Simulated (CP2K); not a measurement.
# Inner-shell spectrum of hydroxyethylene, part 2 of 3

Where do the core excitations of hydroxyethylene lie (C K and O K edges), and which settings decide that?

CP2K 2026.2; core excitations of hydroxyethylene by linear-response TDDFT with core-valence separation.

So far. Step 2 (Relaxing the start structure): The optimisation converged. Bond lengths (Å): C1–C2 1.336, C2–O3 1.381, C–H 1.087 to 1.093, O–H 0.971. Step 4 (GW2X correction, C K edge): Against PBEh(45%) in aug-cc-pVTZ, the leading lines move by +4.69 eV (C1, to 285.61) and +4.84 eV (C2, to 287.27).

### Step 5. O K edge, PBEh(45%), aug-cc-pVTZ

Level of this step: core excitations by linear-response TDDFT with core-valence separation, all-electron GAPW, PBEh(45%) (CP2K).

One atom of each bonding pattern is excited: O3 (bonded to C and H).

Contents of run.inp:

```
&GLOBAL
  PROJECT mol
  RUN_TYPE ENERGY
  PRINT_LEVEL LOW
  PREFERRED_DIAG_LIBRARY SCALAPACK
&END GLOBAL
&FORCE_EVAL
  &DFT
    BASIS_SET_FILE_NAME EMSL_BASIS_SETS
    POTENTIAL_FILE_NAME POTENTIAL
    AUTO_BASIS RI_XAS MEDIUM
    CHARGE 0
    &MGRID
      CUTOFF 300
      REL_CUTOFF 50
      NGRIDS 5
    &END MGRID
    &QS
      METHOD GAPW
    &END QS
    &POISSON
      PERIODIC NONE
      PSOLVER WAVELET
    &END POISSON
    &SCF
      SCF_GUESS RESTART
      EPS_SCF 1.0E-07
      MAX_SCF 60
    &END SCF
    &XC
      &XC_FUNCTIONAL
        &HYB_GGA_XC_PBEH
          _BETA 0.45
        &END HYB_GGA_XC_PBEH
      &END XC_FUNCTIONAL
      &HF
        FRACTION 0.45
        &MEMORY
          MAX_MEMORY 4800
        &END MEMORY
      &END HF
    &END XC
    &XAS_TDP
      &DONOR_STATES
        DEFINE_EXCITED BY_INDEX
        ATOM_LIST 3
        STATE_TYPES 1s
        N_SEARCH 3
        LOCALIZE
      &END DONOR_STATES
      TAMM_DANCOFF T
      N_EXCITED 30
      GRID O 150 200
      &KERNEL
        RI_REGION 3
        &XC_FUNCTIONAL
          &HYB_GGA_XC_PBEH
            _BETA 0.45
          &END HYB_GGA_XC_PBEH
        &END XC_FUNCTIONAL
        &EXACT_EXCHANGE
          FRACTION 0.45
        &END EXACT_EXCHANGE
      &END KERNEL
    &END XAS_TDP
    &LOCALIZE
    &END LOCALIZE
  &END DFT
  &SUBSYS
    &CELL
      ABC 12 12 12
      PERIODIC NONE
    &END CELL
    &TOPOLOGY
      &CENTER_COORDINATES
      &END CENTER_COORDINATES
    &END TOPOLOGY
    &COORD
      C     1.026564    0.116810   -0.171827
      C    -0.224348   -0.130122    0.226580
      O    -1.323885    0.259078   -0.512997
      H     1.237941    0.640072   -1.102960
      H     1.857164   -0.212703    0.446253
      H    -0.446083   -0.655265    1.158956
      H    -2.127352   -0.017870   -0.044005
    &END COORD
    &KIND C
      BASIS_SET aug-cc-pVTZ
      POTENTIAL ALL
    &END KIND
    &KIND O
      BASIS_SET aug-cc-pVTZ
      POTENTIAL ALL
    &END KIND
    &KIND H
      BASIS_SET aug-cc-pVTZ
      POTENTIAL ALL
    &END KIND
  &END SUBSYS
&END FORCE_EVAL
```

Command:

```sh
$ OMP_NUM_THREADS=2 cp2k.psmp -i run.inp -o run.out
```

Numbers of over 12 decimals in the logs are rounded to 6 here.

The log of the run:

```text
 [... SCF ...]
 Total energy:                                              -153.700795
 [...]
  # Start of calculations for donor state of type 1s for atom   3 of kind O
    The following localized MO(s) have been associated with the donor state(s)
    based on the overlap with the components of a minimal STO basis:
                                             Spin   MO index     overlap(sum)
                                                1          1          0.99923
    The next best overlap for spin 1 is 0.00000 for MO with index    1
    Mulliken population analysis retricted to the associated MO(s) yields:
                                                  Spin  MO index     charge
                                                     1         1      1.000
    Calculations done:
    First singlet XAS excitation energy (eV):                530.230604
  !===========================================================================!
  !     End of TDDFPT driven X-rays absorption spectroscopy calculations      !
  !===========================================================================!
 ENERGY| Total FORCE_EVAL ( QS ) energy [hartree]           -153.700795
```

Run time: 30 s. Hardware: 2 threads of Arm Neoverse V1, shared host; peak memory 2.8 GiB.

230 basis functions. The leading line of an atom is its first one with 35 % of the strongest within 2.5 eV of its lowest line over the strength cut. The first lines with a strength over 0.0015, states within 0.01 eV together:

```tsv
atom	energy (eV)	states	strength, one atom
O3 (bonded to C and H)	530.23	1	0.0176
	531.05	1	0.0131
	532.56	1	0.0039
	532.59	1	0.0039
	533.17	1	0.0180
	533.26	1	0.0018
	533.40	1	0.0119
```

On this uncorrected scale the thresholds (GW2X ionisation energy less its shift, from the run below) lie at O3 533.6 eV; lines above them are discretised continuum.

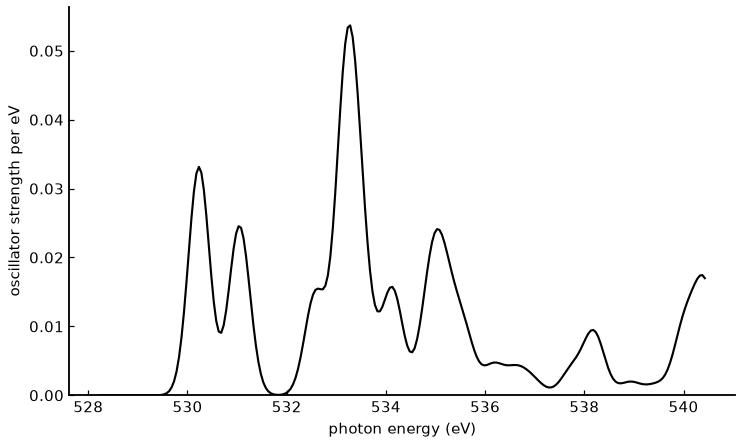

The O K spectrum of all atoms, Gaussian full width 0.5 eV.

### Step 6. GW2X correction, O K edge

Changed: GW2X switched on. The orbitals of the earlier run with this functional and basis are copied in, so most of the SCF is skipped.

Edit run.inp of step 5 so:

```diff
@@ -64,2 +64,4 @@
       &END KERNEL
+      &GW2X
+      &END GW2X
     &END XAS_TDP
```

The log of the run:

```text
 [... SCF ...]
 Total energy:                                              -153.700795
 [...]
  # Start of calculations for donor state of type 1s for atom   3 of kind O
    The following localized MO(s) have been associated with the donor state(s)
    based on the overlap with the components of a minimal STO basis:
                                             Spin   MO index     overlap(sum)
                                                1          1          0.99923
[...]
5                        0.001101
      Final GW2X shift for this donor MO (eV):   3.554443
    Calculations done:
    First singlet XAS excitation energy (eV):                533.785046
    Ionization potentials for XPS (GW2X):                    537.148718
  !===========================================================================!
  !     End of TDDFPT driven X-rays absorption spectroscopy calculations      !
  !===========================================================================!
 ENERGY| Total FORCE_EVAL ( QS ) energy [hartree]           -152.945662
```

Run time: 32 s. Hardware: 2 threads; peak memory 3 GiB.

The closing ENERGY line (-152.946 Ha) differs from the SCF total energy (-153.701 Ha); it is printed after the GW2X step and isn't used here.

Against PBEh(45%) in aug-cc-pVTZ, the leading line moves by +3.55 eV, to 533.78 eV.

```tsv
atom	GW2X shift (eV)	core ionisation energy (eV)	leading line (eV)	term value (eV)
O3	3.55	537.15	533.78	3.37
```

### Step 7. Another functional, C K edge

Changed: functional from PBEh(45%) to BHandHLYP.

Contents of run.inp:

```
&GLOBAL
  PROJECT mol
  RUN_TYPE ENERGY
  PRINT_LEVEL LOW
  PREFERRED_DIAG_LIBRARY SCALAPACK
&END GLOBAL
&FORCE_EVAL
  &DFT
    BASIS_SET_FILE_NAME EMSL_BASIS_SETS
    POTENTIAL_FILE_NAME POTENTIAL
    AUTO_BASIS RI_XAS MEDIUM
    CHARGE 0
    &MGRID
      CUTOFF 300
      REL_CUTOFF 50
      NGRIDS 5
    &END MGRID
    &QS
      METHOD GAPW
    &END QS
    &POISSON
      PERIODIC NONE
      PSOLVER WAVELET
    &END POISSON
    &SCF
      SCF_GUESS ATOMIC
      EPS_SCF 1.0E-07
      MAX_SCF 60
    &END SCF
    &XC
      &XC_FUNCTIONAL
        &HYB_GGA_XC_BHANDHLYP
        &END HYB_GGA_XC_BHANDHLYP
      &END XC_FUNCTIONAL
      &HF
        FRACTION 0.5
        &MEMORY
          MAX_MEMORY 4800
        &END MEMORY
      &END HF
    &END XC
    &XAS_TDP
      &DONOR_STATES
        DEFINE_EXCITED BY_INDEX
        ATOM_LIST 1 2
        STATE_TYPES 1s 1s
        N_SEARCH 3
        LOCALIZE
      &END DONOR_STATES
      TAMM_DANCOFF T
      N_EXCITED 30
      GRID C 150 200
      &KERNEL
        RI_REGION 3
        &XC_FUNCTIONAL
          &HYB_GGA_XC_BHANDHLYP
          &END HYB_GGA_XC_BHANDHLYP
        &END XC_FUNCTIONAL
        &EXACT_EXCHANGE
          FRACTION 0.5
        &END EXACT_EXCHANGE
      &END KERNEL
    &END XAS_TDP
    &LOCALIZE
    &END LOCALIZE
  &END DFT
  &SUBSYS
    &CELL
      ABC 12 12 12
      PERIODIC NONE
    &END CELL
    &TOPOLOGY
      &CENTER_COORDINATES
      &END CENTER_COORDINATES
    &END TOPOLOGY
    &COORD
      C     1.026564    0.116810   -0.171827
      C    -0.224348   -0.130122    0.226580
      O    -1.323885    0.259078   -0.512997
      H     1.237941    0.640072   -1.102960
      H     1.857164   -0.212703    0.446253
      H    -0.446083   -0.655265    1.158956
      H    -2.127352   -0.017870   -0.044005
    &END COORD
    &KIND C
      BASIS_SET aug-cc-pVTZ
      POTENTIAL ALL
    &END KIND
    &KIND O
      BASIS_SET aug-cc-pVTZ
      POTENTIAL ALL
    &END KIND
    &KIND H
      BASIS_SET aug-cc-pVTZ
      POTENTIAL ALL
    &END KIND
  &END SUBSYS
&END FORCE_EVAL
```

The log of the run:

```text
 [... SCF ...]
 Total energy:                                              -153.781778
 [...]
  # Start of calculations for donor state of type 1s for atom   1 of kind C
    The following localized MO(s) have been associated with the donor state(s)
    based on the overlap with the components of a minimal STO basis:
                                             Spin   MO index     overlap(sum)
                                                1          3          1.00976
[...]
Mulliken population analysis retricted to the associated MO(s) yields:
                                                  Spin  MO index     charge
                                                     1         2      1.013
    Calculations done:
    First singlet XAS excitation energy (eV):                284.359008
  !===========================================================================!
  !     End of TDDFPT driven X-rays absorption spectroscopy calculations      !
  !===========================================================================!
 ENERGY| Total FORCE_EVAL ( QS ) energy [hartree]           -153.781778
```

Run time: 85 s. Hardware: 2 threads; peak memory 2.8 GiB.

Against PBEh(45%) in aug-cc-pVTZ, the leading lines move by +1.97 eV (C1, to 282.89) and +1.93 eV (C2, to 284.36); the strength of C1's goes from 0.0464 to 0.0505.

### Step 8. Another functional, O K edge

Changed: functional from PBEh(45%) to PBE.

Edit run.inp of step 5 so:

```diff
@@ -25,3 +25,3 @@
     &SCF
-      SCF_GUESS RESTART
+      SCF_GUESS ATOMIC
       EPS_SCF 1.0E-07
@@ -31,12 +31,5 @@
       &XC_FUNCTIONAL
-        &HYB_GGA_XC_PBEH
-          _BETA 0.45
-        &END HYB_GGA_XC_PBEH
+        &PBE
+        &END PBE
       &END XC_FUNCTIONAL
-      &HF
-        FRACTION 0.45
-        &MEMORY
-          MAX_MEMORY 4800
-        &END MEMORY
-      &END HF
     &END XC
@@ -56,9 +49,5 @@
         &XC_FUNCTIONAL
-          &HYB_GGA_XC_PBEH
-            _BETA 0.45
-          &END HYB_GGA_XC_PBEH
+          &PBE
+          &END PBE
         &END XC_FUNCTIONAL
-        &EXACT_EXCHANGE
-          FRACTION 0.45
-        &END EXACT_EXCHANGE
       &END KERNEL
```

The log of the run:

```text
 [... SCF ...]
 Total energy:                                              -153.687152
 [...]
  # Start of calculations for donor state of type 1s for atom   3 of kind O
    The following localized MO(s) have been associated with the donor state(s)
    based on the overlap with the components of a minimal STO basis:
                                             Spin   MO index     overlap(sum)
                                                1          1          0.99985
    The next best overlap for spin 1 is 0.00000 for MO with index    1
    Mulliken population analysis retricted to the associated MO(s) yields:
                                                  Spin  MO index     charge
                                                     1         1      1.000
    Calculations done:
    First singlet XAS excitation energy (eV):                510.643033
  !===========================================================================!
  !     End of TDDFPT driven X-rays absorption spectroscopy calculations      !
  !===========================================================================!
 ENERGY| Total FORCE_EVAL ( QS ) energy [hartree]           -153.687152
```

Wall time 38 s (2 threads); peak memory 1.1 GiB; 60 s of CPU time.

Against PBEh(45%) in aug-cc-pVTZ, the leading line moves by -19.59 eV, to 510.64 eV; the strength of O3's goes from 0.0176 to 0.0031, so the two may not be the same state. The next line of O3 over the strength cut lies 0.30 eV higher, against 0.82.

### Step 9. GW2X on another functional, C K edge

Changed: functional from PBEh(45%) to BHandHLYP and GW2X switched on. The orbitals of the earlier run with this functional and basis are copied in, so most of the SCF is skipped.

Contents of run.inp:

```
&GLOBAL
  PROJECT mol
  RUN_TYPE ENERGY
  PRINT_LEVEL LOW
  PREFERRED_DIAG_LIBRARY SCALAPACK
&END GLOBAL
&FORCE_EVAL
  &DFT
    BASIS_SET_FILE_NAME EMSL_BASIS_SETS
    POTENTIAL_FILE_NAME POTENTIAL
    AUTO_BASIS RI_XAS MEDIUM
    CHARGE 0
    &MGRID
      CUTOFF 300
      REL_CUTOFF 50
      NGRIDS 5
    &END MGRID
    &QS
      METHOD GAPW
    &END QS
    &POISSON
      PERIODIC NONE
      PSOLVER WAVELET
    &END POISSON
    &SCF
      SCF_GUESS RESTART
      EPS_SCF 1.0E-07
      MAX_SCF 60
    &END SCF
    &XC
      &XC_FUNCTIONAL
        &HYB_GGA_XC_BHANDHLYP
        &END HYB_GGA_XC_BHANDHLYP
      &END XC_FUNCTIONAL
      &HF
        FRACTION 0.5
        &MEMORY
          MAX_MEMORY 4800
        &END MEMORY
      &END HF
    &END XC
    &XAS_TDP
      &DONOR_STATES
        DEFINE_EXCITED BY_INDEX
        ATOM_LIST 1 2
        STATE_TYPES 1s 1s
        N_SEARCH 3
        LOCALIZE
      &END DONOR_STATES
      TAMM_DANCOFF T
      N_EXCITED 30
      GRID C 150 200
      &KERNEL
        RI_REGION 3
        &XC_FUNCTIONAL
          &HYB_GGA_XC_BHANDHLYP
          &END HYB_GGA_XC_BHANDHLYP
        &END XC_FUNCTIONAL
        &EXACT_EXCHANGE
          FRACTION 0.5
        &END EXACT_EXCHANGE
      &END KERNEL
      &GW2X
      &END GW2X
    &END XAS_TDP
    &LOCALIZE
    &END LOCALIZE
  &END DFT
  &SUBSYS
    &CELL
      ABC 12 12 12
      PERIODIC NONE
    &END CELL
    &TOPOLOGY
      &CENTER_COORDINATES
      &END CENTER_COORDINATES
    &END TOPOLOGY
    &COORD
      C     1.026564    0.116810   -0.171827
      C    -0.224348   -0.130122    0.226580
      O    -1.323885    0.259078   -0.512997
      H     1.237941    0.640072   -1.102960
      H     1.857164   -0.212703    0.446253
      H    -0.446083   -0.655265    1.158956
      H    -2.127352   -0.017870   -0.044005
    &END COORD
    &KIND C
      BASIS_SET aug-cc-pVTZ
      POTENTIAL ALL
    &END KIND
    &KIND O
      BASIS_SET aug-cc-pVTZ
      POTENTIAL ALL
    &END KIND
    &KIND H
      BASIS_SET aug-cc-pVTZ
      POTENTIAL ALL
    &END KIND
  &END SUBSYS
&END FORCE_EVAL
```

The log of the run:

```text
 [... SCF ...]
 Total energy:                                              -153.781778
 [...]
  # Start of calculations for donor state of type 1s for atom   1 of kind C
    The following localized MO(s) have been associated with the donor state(s)
    based on the overlap with the components of a minimal STO basis:
                                             Spin   MO index     overlap(sum)
                                                1          3          1.00976
[...]
4                        0.000003
      Final GW2X shift for this donor MO (eV):   2.363890
    Calculations done:
    First singlet XAS excitation energy (eV):                286.722903
    Ionization potentials for XPS (GW2X):                    292.177256
  !===========================================================================!
  !     End of TDDFPT driven X-rays absorption spectroscopy calculations      !
  !===========================================================================!
 ENERGY| Total FORCE_EVAL ( QS ) energy [hartree]           -152.944780
```

It took 40 s on 2 threads; peak memory 3.2 GiB.

The closing ENERGY line (-152.945 Ha) differs from the SCF total energy (-153.782 Ha); it is printed after the GW2X step and isn't used here.

Against PBEh(45%) in aug-cc-pVTZ, the leading lines move by +4.18 eV (C1, to 285.10) and +4.29 eV (C2, to 286.72).

```tsv
atom	GW2X shift (eV)	core ionisation energy (eV)	leading line (eV)	term value (eV)
C1	2.21	289.87	285.10	4.77
C2	2.36	292.18	286.72	5.46
```

### Step 10. Another basis, O K edge

Changed: basis from aug-cc-pVTZ to 6-31G*.

Edit run.inp of step 5 so:

```diff
@@ -25,3 +25,3 @@
     &SCF
-      SCF_GUESS RESTART
+      SCF_GUESS ATOMIC
       EPS_SCF 1.0E-07
@@ -87,3 +87,3 @@
     &KIND C
-      BASIS_SET aug-cc-pVTZ
+      BASIS_SET 6-31G*
       POTENTIAL ALL
@@ -91,3 +91,3 @@
     &KIND O
-      BASIS_SET aug-cc-pVTZ
+      BASIS_SET 6-31G*
       POTENTIAL ALL
@@ -95,3 +95,3 @@
     &KIND H
-      BASIS_SET aug-cc-pVTZ
+      BASIS_SET 6-31G*
       POTENTIAL ALL
```

The log of the run:

```text
 [... SCF ...]
 Total energy:                                              -153.627935
 [...]
  # Start of calculations for donor state of type 1s for atom   3 of kind O
    The following localized MO(s) have been associated with the donor state(s)
    based on the overlap with the components of a minimal STO basis:
                                             Spin   MO index     overlap(sum)
                                                1          1          0.99869
    The next best overlap for spin 1 is 0.00000 for MO with index    1
    Mulliken population analysis retricted to the associated MO(s) yields:
                                                  Spin  MO index     charge
                                                     1         1      0.999
    Calculations done:
    First singlet XAS excitation energy (eV):                531.001904
  !===========================================================================!
  !     End of TDDFPT driven X-rays absorption spectroscopy calculations      !
  !===========================================================================!
 ENERGY| Total FORCE_EVAL ( QS ) energy [hartree]           -153.627935
```

Run time: 27 s. Hardware: 2 threads; peak memory 1 GiB.

Against PBEh(45%) in aug-cc-pVTZ, the leading line moves by +0.77 eV, to 531.00 eV; the strength of O3's goes from 0.0176 to 0.0260. The next line of O3 over the strength cut lies 0.60 eV higher, against 0.82.

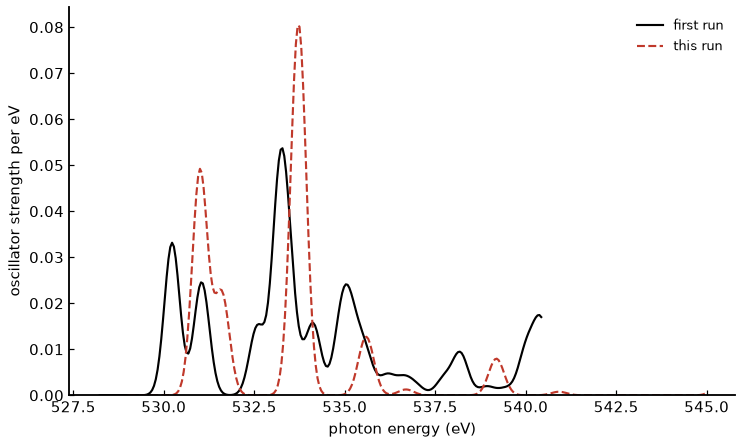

This run beside the first.

[end of part 2 of 3]

[Banner, clock and machine lines of the logs are left out without a mark of their own.]

[Logs are printed without paths, hosts, clocks, repeated set-up lines and the standing remarks that a program may print on its own settings, such as how far it seeks lower states.]

[Hosts, paths, dates, database ids (printed as entryN), source tags and the programs' standing remarks are cut or masked in the printed files.]
